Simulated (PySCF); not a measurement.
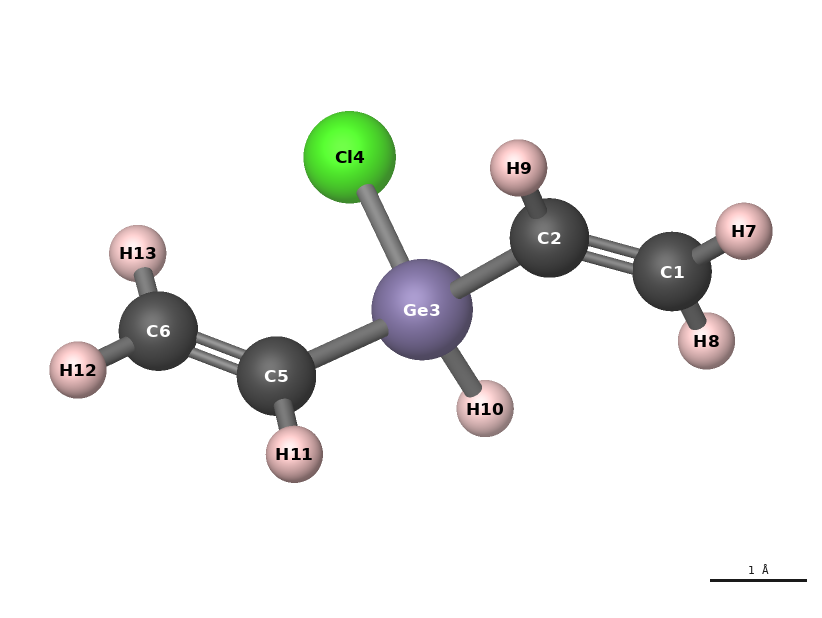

Orthographic view with a scale bar. The computed structure is the end point of a PBE0-D3(BJ)/def2-SVP optimisation. No frequency run is at hand to confirm it as a minimum.

Reconstruct the coordinates (Å) as seen: x to the right, y up, z towards the viewer, origin at the mean of the atomic positions.

```xyz
13
C4H7ClGe
C    2.70   0.31   0.41
C    1.41   0.66   0.48
Ge   0.08  -0.09  -0.70
Cl  -0.68   1.51  -1.97
C   -1.45  -0.79   0.26
C   -2.69  -0.32   0.11
H    3.46   0.73   1.08
H    3.06  -0.42  -0.33
H    1.09   1.39   1.22
H    0.74  -1.13  -1.62
H   -1.26  -1.61   0.96
H   -3.54  -0.73   0.68
H   -2.91   0.50  -0.59
```

The PBE0-D3(BJ)/def2-SVP geometry optimisation behind this (13 atoms in its input) needed 99 s (wall time) on one thread (processor not recorded).
